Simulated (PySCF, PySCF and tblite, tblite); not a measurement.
**C7H5NO2: telling isomers apart by computed NMR**

Can the signals of one isomer of C7H5NO2 be assigned among several candidates?

Computed with tblite 0.8.0 (tight binding) and PySCF 2.14.0 (DFT, with response routines of our own); each step states its level. Atoms count from 0 throughout.

### 1 The starting structure

15 atoms, charge 0, multiplicity 1; geometry from: MMFF94s geometry. This is the first candidate.

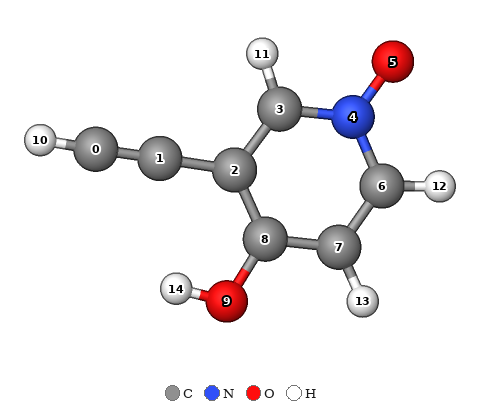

The starting geometry (carbon grey, nitrogen blue, oxygen red, hydrogen white), atoms numbered.

### 2 GFN2-xTB relaxation, isomer A, conformer 1

Job settings and geometry (Å):

```
{"job": {"xc": "GFN2-xTB", "basis": "xTB", "kind": "relax"}, "charge": 0, "multiplicity": 1}
C      3.182000     0.743800    -0.127700
C      1.992800     0.513100    -0.082200
C      0.604000     0.225900    -0.003200
C     -0.286500     1.276800     0.279100
N     -1.651700     1.056500     0.371700
O     -2.443100     2.014400     0.630400
C     -2.139600    -0.214100     0.138400
C     -1.283800    -1.274000    -0.149600
C      0.082800    -1.051400    -0.225600
O      0.853100    -2.132400    -0.516600
H      4.212200     0.966700    -0.174400
H     -0.007200     2.290900     0.477600
H     -3.219400    -0.284500     0.232800
H     -1.688200    -2.273700    -0.327900
H      1.788100    -1.850000    -0.544800
```

The run is started by

```sh
> OMP_NUM_THREADS=1 python ens_run.py task.json out
```

The driver reads the study from task.json and runs its stages one after another.

Output:

```text
step      E/eV     max force
  0    -774.53717    1.680
  1    -774.58792    2.703
  2    -774.59882    2.324
  3    -774.63630    0.533
  4    -774.64305    0.275
  5    -774.64994    0.369
  6    -774.65327    0.131
  7    -774.65526    0.125
  8    -774.65712    0.122
  9    -774.65847    0.099
 10    -774.65923    0.064
 11    -774.65959    0.065
 12    -774.65982    0.045
 13    -774.66002    0.046
 14    -774.66023    0.052
 15    -774.66043    0.051
 16    -774.66065    0.041
 17    -774.66089    0.048
 18    -774.66110    0.045
 19    -774.66128    0.036
 20    -774.66128    0.036
 21    -774.66135    0.031
 22    -774.66140    0.150
 23    -774.66156    0.036
 24    -774.66161    0.028
 25    -774.66175    0.021
 26    -774.66186    0.030
 27    -774.66195    0.034
 28    -774.66204    0.041
 29    -774.66219    0.038
 30    -774.66237    0.039
 31    -774.66255    0.037
 32    -774.66270    0.033
 33    -774.66284    0.031
 34    -774.66295    0.026
 35    -774.66304    0.026
 36    -774.66312    0.025
 37    -774.66321    0.026
 38    -774.66334    0.029
 39    -774.66346    0.027
 40    -774.66354    0.021
 41    -774.66358    0.017
 42    -774.66361    0.011
 43    -774.66363    0.010
 44    -774.66364    0.008
 45    -774.66365    0.007
 46    -774.66366    0.006
 47    -774.66366    0.005
 48    -774.66366    0.003
```

Relaxing gained 0.126 eV and moved the atoms by 0.06 Å on average (rms).

GFN2-xTB relaxation, isomer A, conformer 2:

Job settings and geometry (Å):

```
{"job": {"xc": "GFN2-xTB", "basis": "xTB", "kind": "relax"}, "charge": 0, "multiplicity": 1}
C      3.097300    -0.891700     0.865100
C      1.969000    -0.620700     0.495800
C      0.652700    -0.321300     0.077900
C     -0.189400    -1.347900    -0.348900
N     -1.481100    -1.113400    -0.757700
O     -2.236300    -2.061900    -1.143800
C     -1.942200     0.197600    -0.777300
C     -1.133600     1.262200    -0.361700
C      0.161700     0.988500     0.059300
O      0.960200     2.016000     0.467300
H      4.075800    -1.116600     1.185400
H      0.077600    -2.403000    -0.367100
H     -2.966400     0.284800    -1.110700
H     -1.536000     2.265000    -0.390200
H      0.486300     2.870400     0.397900
```

Output:

```text
step      E/eV     max force
  0    -774.45102    1.823
  1    -774.46240    4.723
  2    -774.53896    1.390
  3    -774.56179    0.565
  4    -774.57078    0.234
  5    -774.57839    0.310
  6    -774.58183    0.172
  7    -774.58336    0.124
  8    -774.58460    0.103
  9    -774.58573    0.107
 10    -774.58639    0.073
 11    -774.58678    0.067
 12    -774.58713    0.057
 13    -774.58741    0.040
 14    -774.58757    0.032
 15    -774.58757    0.032
 16    -774.58762    0.041
 17    -774.58770    0.064
 18    -774.58776    0.030
 19    -774.58782    0.023
 20    -774.58790    0.018
 21    -774.58792    0.017
 22    -774.58796    0.013
 23    -774.58798    0.013
 24    -774.58799    0.008
 25    -774.58800    0.011
 26    -774.58801    0.011
 27    -774.58802    0.009
 28    -774.58803    0.007
 29    -774.58804    0.009
 30    -774.58804    0.007
 31    -774.58805    0.006
 32    -774.58805    0.007
 33    -774.58806    0.008
 34    -774.58807    0.010
 35    -774.58808    0.012
 36    -774.58809    0.012
 37    -774.58810    0.011
 38    -774.58812    0.009
 39    -774.58813    0.007
 40    -774.58813    0.005
 41    -774.58813    0.004
 42    -774.58813    0.004
```

Gain 0.137 eV; displacement 0.04 Å root mean square.

### 3 Shieldings, isomer A, conformer 1: PBE0/pcSseg-1

Job settings and geometry (Å):

```
{"job": {"xc": "PBE0", "basis": "pcSseg-1", "kind": "nmr", "pop": true}, "charge": 0, "multiplicity": 1}
C      3.148465     0.666386    -0.143593
C      1.957586     0.530128    -0.065757
C      0.568259     0.260951     0.002343
C     -0.330469     1.272899     0.291700
N     -1.661112     1.055097     0.365032
O     -2.454603     1.992647     0.629730
C     -2.117842    -0.203217     0.144635
C     -1.277144    -1.248246    -0.146349
C      0.097849    -1.043728    -0.226458
O      0.917649    -2.077675    -0.514584
H      4.181333     0.842512    -0.199393
H     -0.008121     2.286679     0.473125
H     -3.187607    -0.320471     0.215582
H     -1.674114    -2.235373    -0.315610
H      1.835458    -1.770597    -0.532316
```

Output:

```text
coarse grid: 13936 points
cycle   1  E = -473.9438149040  dE =  2.301e+00  |g| = 1.033e+00  |ddm| = 4.168e+00
cycle   2  E = -472.9562654719  dE =  9.875e-01  |g| = 2.338e+00  |ddm| = 4.802e+00
cycle   3  E = -474.0939314039  dE = -1.138e+00  |g| = 4.797e-01  |ddm| = 4.225e+00
cycle   4  E = -474.1414151609  dE = -4.748e-02  |g| = 1.832e-01  |ddm| = 7.104e-01
cycle   5  E = -474.1470728985  dE = -5.658e-03  |g| = 8.021e-02  |ddm| = 2.259e-01
cycle   6  E = -474.1485243319  dE = -1.451e-03  |g| = 2.614e-02  |ddm| = 8.755e-02
cycle   7  E = -474.1486764840  dE = -1.522e-04  |g| = 7.492e-03  |ddm| = 2.729e-02
cycle   8  E = -474.1486877576  dE = -1.127e-05  |g| = 3.221e-03  |ddm| = 9.560e-03
cycle   9  E = -474.1486902287  dE = -2.471e-06  |g| = 5.996e-04  |ddm| = 3.155e-03
final grid: 138728 points
cycle  10  E = -474.2272826728  dE = -1.911e-05  |g| = 1.342e-02  |ddm| = 6.202e-02
cycle  11  E = -474.2271713747  dE =  1.113e-04  |g| = 2.721e-02  |ddm| = 4.453e-02
cycle  12  E = -474.2273149900  dE = -1.436e-04  |g| = 3.562e-03  |ddm| = 3.396e-02
cycle  13  E = -474.2273177161  dE = -2.726e-06  |g| = 6.680e-04  |ddm| = 4.374e-03
cycle  14  E = -474.2273177981  dE = -8.200e-08  |g| = 2.802e-04  |ddm| = 8.026e-04
cycle  15  E = -474.2273178161  dE = -1.804e-08  |g| = 1.113e-04  |ddm| = 3.308e-04
cycle  16  E = -474.2273178187  dE = -2.541e-09  |g| = 2.120e-05  |ddm| = 1.100e-04
cycle  17  E = -474.2273178187  dE = -6.946e-11  |g| = 1.391e-05  |ddm| = 3.361e-05
converged SCF energy = -474.2273178187

GIAO shielding tensors (ppm)
atom      isotropic    diamagn.    paramagn.     s11        s22        s33       span
  0 C       90.306     259.313    -169.007     20.976     46.745    203.197    182.221
  1 C      107.625     247.607    -139.981      9.111     15.551    298.214    289.103
  2 C       75.877     267.749    -191.872     -0.357     73.476    154.511    154.867
  3 C       39.917     244.112    -204.195    -32.963     32.502    120.211    153.174
  4 N      -55.773     316.725    -372.498   -161.109   -146.151    139.942    301.051
  5 O      -98.145     397.407    -495.552   -309.486   -143.476    158.528    468.013
  6 C       40.128     245.649    -205.521    -35.845     33.361    122.867    158.711
  7 C       68.439     257.341    -188.902    -19.828     59.663    165.483    185.311
  8 C       27.933     248.535    -220.603    -52.381      6.119    130.060    182.441
  9 O      210.732     387.101    -176.369    146.727    218.141    267.329    120.602
 10 H       28.508      33.573      -5.065     24.225     24.954     36.345     12.120
 11 H       23.411      29.669      -6.258     19.901     22.673     27.660      7.759
 12 H       23.533      28.492      -4.958     20.534     23.963     26.103      5.569
 13 H       24.720      29.468      -4.748     21.665     24.580     27.915      6.250
 14 H       25.997      31.772      -5.775     17.017     26.689     34.285     17.268
```

Run time: 35 s. Hardware: 1 thread of Arm Neoverse V1, shared host.

In short: HOMO -6.04 eV, LUMO -1.73 eV; dipole 4.38 D.

Orbitals, density, ELF and potential are computed afterwards from the orbital file.

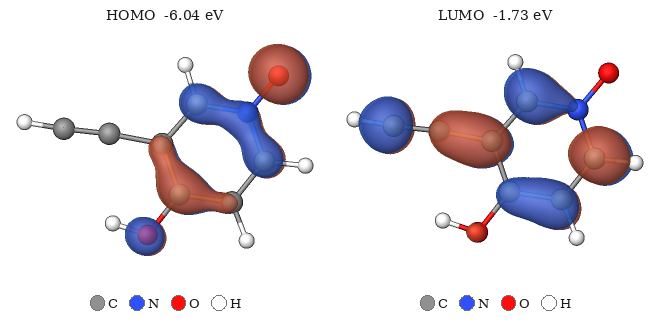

PBE0/pcSseg-1 orbitals near the gap, drawn at the value that encloses 70 % of each; the two colours are the two signs.

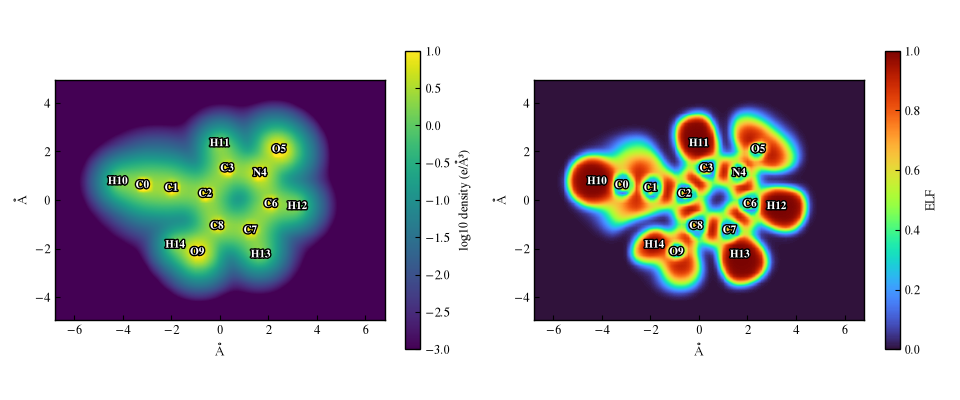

Density (left) and ELF (right) in a plane through or near 15 of the atoms.

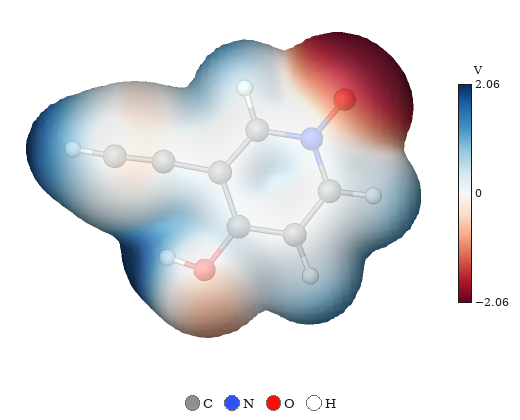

The potential that a unit positive charge feels on the 0.002 e/bohr³ surface, from -2.00 V near O5 to 2.06 V near H14.

### 4 Shieldings, isomer A, conformer 2: PBE0/pcSseg-1

Job settings and geometry (Å):

```
{"job": {"xc": "PBE0", "basis": "pcSseg-1", "kind": "nmr", "pop": false}, "charge": 0, "multiplicity": 1}
C      3.061894    -0.866995     0.856133
C      1.943689    -0.626663     0.493168
C      0.628680    -0.324000     0.068325
C     -0.215518    -1.336938    -0.347442
N     -1.481241    -1.106420    -0.764442
O     -2.221131    -2.051459    -1.136265
C     -1.928894     0.170781    -0.769363
C     -1.138367     1.222107    -0.367486
C      0.165284     1.005064     0.063432
O      0.989697     1.997190     0.469535
H      4.038505    -1.082259     1.172559
H      0.100686    -2.368562    -0.358732
H     -2.943718     0.303464    -1.109479
H     -1.545277     2.222984    -0.390999
H      0.541297     2.849697     0.412285
```

Output:

```text
coarse grid: 13936 points
cycle   1  E = -473.9326348626  dE =  2.305e+00  |g| = 1.040e+00  |ddm| = 4.185e+00
cycle   2  E = -472.9458830903  dE =  9.868e-01  |g| = 2.338e+00  |ddm| = 4.661e+00
cycle   3  E = -474.0863929343  dE = -1.141e+00  |g| = 4.883e-01  |ddm| = 4.070e+00
cycle   4  E = -474.1355714146  dE = -4.918e-02  |g| = 1.831e-01  |ddm| = 7.243e-01
cycle   5  E = -474.1409878503  dE = -5.416e-03  |g| = 8.544e-02  |ddm| = 2.275e-01
cycle   6  E = -474.1426366642  dE = -1.649e-03  |g| = 2.775e-02  |ddm| = 9.150e-02
cycle   7  E = -474.1428065736  dE = -1.699e-04  |g| = 8.295e-03  |ddm| = 2.839e-02
cycle   8  E = -474.1428213908  dE = -1.482e-05  |g| = 3.319e-03  |ddm| = 1.017e-02
cycle   9  E = -474.1428239443  dE = -2.554e-06  |g| = 5.443e-04  |ddm| = 3.236e-03
final grid: 138728 points
cycle  10  E = -474.2216325318  dE = -2.180e-05  |g| = 1.301e-02  |ddm| = 6.222e-02
cycle  11  E = -474.2215254075  dE =  1.071e-04  |g| = 2.651e-02  |ddm| = 4.234e-02
cycle  12  E = -474.2216631425  dE = -1.377e-04  |g| = 3.493e-03  |ddm| = 3.254e-02
cycle  13  E = -474.2216657537  dE = -2.611e-06  |g| = 7.103e-04  |ddm| = 4.219e-03
cycle  14  E = -474.2216658446  dE = -9.089e-08  |g| = 2.967e-04  |ddm| = 8.721e-04
cycle  15  E = -474.2216658649  dE = -2.023e-08  |g| = 1.186e-04  |ddm| = 3.522e-04
cycle  16  E = -474.2216658678  dE = -2.961e-09  |g| = 2.288e-05  |ddm| = 1.176e-04
cycle  17  E = -474.2216658679  dE = -8.777e-11  |g| = 1.455e-05  |ddm| = 3.640e-05
converged SCF energy = -474.2216658679

GIAO shielding tensors (ppm)
atom      isotropic    diamagn.    paramagn.     s11        s22        s33       span
  0 C       90.180     258.762    -168.582     27.546     42.308    200.685    173.139
  1 C      107.156     244.027    -136.871     10.841     10.959    299.668    288.827
  2 C       73.015     262.922    -189.907     -3.939     63.374    159.611    163.550
  3 C       37.670     242.252    -204.582    -35.750     30.371    118.389    154.139
  4 N      -56.642     316.396    -373.038   -163.012   -146.422    139.508    302.520
  5 O      -98.854     397.274    -496.128   -313.499   -142.895    159.831    473.330
  6 C       42.617     245.942    -203.326    -33.388     37.369    123.869    157.258
  7 C       69.831     262.424    -192.594    -17.746     72.334    154.904    172.650
  8 C       28.105     249.330    -221.224    -49.051      6.761    126.606    175.657
  9 O      206.688     385.830    -179.142    153.800    224.678    241.586     87.786
 10 H       28.593      33.511      -4.918     24.458     25.059     36.263     11.805
 11 H       23.385      29.273      -5.888     20.027     22.535     27.592      7.564
 12 H       23.689      28.597      -4.908     20.675     24.149     26.244      5.569
 13 H       25.250      31.156      -5.906     22.313     25.053     28.384      6.071
 14 H       27.292      30.447      -3.155     19.800     25.606     36.470     16.669
```

Run time: 26 s. Hardware: 1 thread of Arm Neoverse V1, shared host.

In short: HOMO -6.03 eV, LUMO -1.63 eV; dipole 4.69 D.

### 5 Couplings, isomer A, conformer 1: B3LYP/6-31G*+pcJ-1

Job settings and geometry (Å):

```
{"job": {"xc": "B3LYP", "basis": {"default": "6-31G*", "H": "pcJ-1"}, "nuclei": ["H", "F", "P", "Si", "B"], "kind": "j"}, "charge": 0, "multiplicity": 1}
C      3.148465     0.666386    -0.143593
C      1.957586     0.530128    -0.065757
C      0.568259     0.260951     0.002343
C     -0.330469     1.272899     0.291700
N     -1.661112     1.055097     0.365032
O     -2.454603     1.992647     0.629730
C     -2.117842    -0.203217     0.144635
C     -1.277144    -1.248246    -0.146349
C      0.097849    -1.043728    -0.226458
O      0.917649    -2.077675    -0.514584
H      4.181333     0.842512    -0.199393
H     -0.008121     2.286679     0.473125
H     -3.187607    -0.320471     0.215582
H     -1.674114    -2.235373    -0.315610
H      1.835458    -1.770597    -0.532316
```

Output:

```text
coarse grid: 13936 points
cycle   1  E = -474.6555315812  dE =  2.253e+00  |g| = 1.086e+00  |ddm| = 4.788e+00
cycle   2  E = -470.9596501958  dE =  3.696e+00  |g| = 3.220e+00  |ddm| = 3.748e+00
cycle   3  E = -474.5889028461  dE = -3.629e+00  |g| = 1.068e+00  |ddm| = 3.572e+00
cycle   4  E = -474.8684196725  dE = -2.795e-01  |g| = 3.124e-01  |ddm| = 1.081e+00
cycle   5  E = -474.8696022022  dE = -1.183e-03  |g| = 2.854e-01  |ddm| = 4.123e-01
cycle   6  E = -474.8906949638  dE = -2.109e-02  |g| = 9.332e-02  |ddm| = 3.149e-01
cycle   7  E = -474.8923727168  dE = -1.678e-03  |g| = 3.698e-02  |ddm| = 1.034e-01
cycle   8  E = -474.8926274666  dE = -2.547e-04  |g| = 1.894e-02  |ddm| = 4.337e-02
cycle   9  E = -474.8927198126  dE = -9.235e-05  |g| = 3.907e-03  |ddm| = 2.087e-02
cycle  10  E = -474.8927230987  dE = -3.286e-06  |g| = 1.789e-03  |ddm| = 5.200e-03
final grid: 138728 points
cycle  11  E = -474.8102938812  dE = -3.446e-05  |g| = 6.527e-03  |ddm| = 4.749e-02
cycle  12  E = -474.8102730720  dE =  2.081e-05  |g| = 1.170e-02  |ddm| = 1.702e-02
cycle  13  E = -474.8103029340  dE = -2.986e-05  |g| = 2.851e-03  |ddm| = 1.294e-02
cycle  14  E = -474.8103046204  dE = -1.686e-06  |g| = 7.332e-04  |ddm| = 3.559e-03
cycle  15  E = -474.8103047467  dE = -1.263e-07  |g| = 2.249e-04  |ddm| = 9.526e-04
cycle  16  E = -474.8103047593  dE = -1.253e-08  |g| = 7.157e-05  |ddm| = 2.990e-04
cycle  17  E = -474.8103047606  dE = -1.286e-09  |g| = 1.575e-05  |ddm| = 8.369e-05
cycle  18  E = -474.8103047606  dE = -4.866e-11  |g| = 8.295e-06  |ddm| = 2.139e-05
converged SCF energy = -474.8103047606

Indirect spin-spin couplings (Hz)
  i      j    bonds     total        FC       PSO       DSO        SD
 10 H   11 H    5      0.223     0.547     0.307    -0.630         -
 10 H   13 H    6     -0.587    -0.241     0.605    -0.950         -
 11 H   12 H    4      1.582     2.289     1.474    -2.181         -
 11 H   14 H    5     -0.340    -0.002     0.717    -1.055         -
 12 H   13 H    3      8.552     8.693     0.184    -0.325         -
 13 H   14 H    4     -0.904    -0.041     1.762    -2.625         -
```

Wall time 25 s (1 thread of Arm Neoverse V1, shared host).

In short: HOMO -5.49 eV, LUMO -1.49 eV; dipole 4.27 D.

### 6 Couplings, isomer A, conformer 2: B3LYP/6-31G*+pcJ-1

Job settings and geometry (Å):

```
{"job": {"xc": "B3LYP", "basis": {"default": "6-31G*", "H": "pcJ-1"}, "nuclei": ["H", "F", "P", "Si", "B"], "kind": "j"}, "charge": 0, "multiplicity": 1}
C      3.061894    -0.866995     0.856133
C      1.943689    -0.626663     0.493168
C      0.628680    -0.324000     0.068325
C     -0.215518    -1.336938    -0.347442
N     -1.481241    -1.106420    -0.764442
O     -2.221131    -2.051459    -1.136265
C     -1.928894     0.170781    -0.769363
C     -1.138367     1.222107    -0.367486
C      0.165284     1.005064     0.063432
O      0.989697     1.997190     0.469535
H      4.038505    -1.082259     1.172559
H      0.100686    -2.368562    -0.358732
H     -2.943718     0.303464    -1.109479
H     -1.545277     2.222984    -0.390999
H      0.541297     2.849697     0.412285
```

Output:

```text
coarse grid: 13936 points
cycle   1  E = -474.6433142307  dE =  2.258e+00  |g| = 1.094e+00  |ddm| = 4.849e+00
cycle   2  E = -470.9381410616  dE =  3.705e+00  |g| = 3.228e+00  |ddm| = 3.878e+00
cycle   3  E = -474.5796684206  dE = -3.642e+00  |g| = 1.076e+00  |ddm| = 3.611e+00
cycle   4  E = -474.8620061821  dE = -2.823e-01  |g| = 3.152e-01  |ddm| = 1.109e+00
cycle   5  E = -474.8615381665  dE =  4.680e-04  |g| = 2.982e-01  |ddm| = 4.253e-01
cycle   6  E = -474.8841490906  dE = -2.261e-02  |g| = 1.002e-01  |ddm| = 3.260e-01
cycle   7  E = -474.8861385031  dE = -1.989e-03  |g| = 3.946e-02  |ddm| = 1.106e-01
cycle   8  E = -474.8864411832  dE = -3.027e-04  |g| = 1.867e-02  |ddm| = 4.482e-02
cycle   9  E = -474.8865312191  dE = -9.004e-05  |g| = 3.901e-03  |ddm| = 2.096e-02
cycle  10  E = -474.8865343871  dE = -3.168e-06  |g| = 1.834e-03  |ddm| = 5.361e-03
final grid: 138728 points
cycle  11  E = -474.8043075406  dE = -3.293e-05  |g| = 6.616e-03  |ddm| = 3.947e-02
cycle  12  E = -474.8042883428  dE =  1.920e-05  |g| = 1.154e-02  |ddm| = 1.694e-02
cycle  13  E = -474.8043164768  dE = -2.813e-05  |g| = 3.006e-03  |ddm| = 1.276e-02
cycle  14  E = -474.8043183851  dE = -1.908e-06  |g| = 7.181e-04  |ddm| = 3.729e-03
cycle  15  E = -474.8043185041  dE = -1.191e-07  |g| = 2.291e-04  |ddm| = 8.938e-04
cycle  16  E = -474.8043185169  dE = -1.275e-08  |g| = 7.341e-05  |ddm| = 2.914e-04
cycle  17  E = -474.8043185182  dE = -1.300e-09  |g| = 1.699e-05  |ddm| = 8.907e-05
cycle  18  E = -474.8043185182  dE = -5.161e-11  |g| = 7.922e-06  |ddm| = 2.747e-05
converged SCF energy = -474.8043185182

Indirect spin-spin couplings (Hz)
  i      j    bonds     total        FC       PSO       DSO        SD
 10 H   11 H    5      0.284     0.607     0.292    -0.615         -
 10 H   12 H    7      0.166     0.507     0.587    -0.928         -
 10 H   13 H    6     -0.568    -0.223     0.602    -0.947         -
 10 H   14 H    6     -0.428     0.049     0.878    -1.355         -
 11 H   12 H    4      1.559     2.267     1.475    -2.182         -
 11 H   14 H    5      0.162     0.745     1.187    -1.771         -
 12 H   13 H    3      8.270     8.390     0.125    -0.245         -
 12 H   14 H    5     -0.218     0.067     0.598    -0.882         -
 13 H   14 H    4      0.620    -0.162    -1.543     2.325         -
```

It took 25 s on 1 thread of Arm Neoverse V1, shared host.

Key values: HOMO -5.48 eV, LUMO -1.37 eV; dipole 4.60 D.

(Continued in part 2 of 4.)
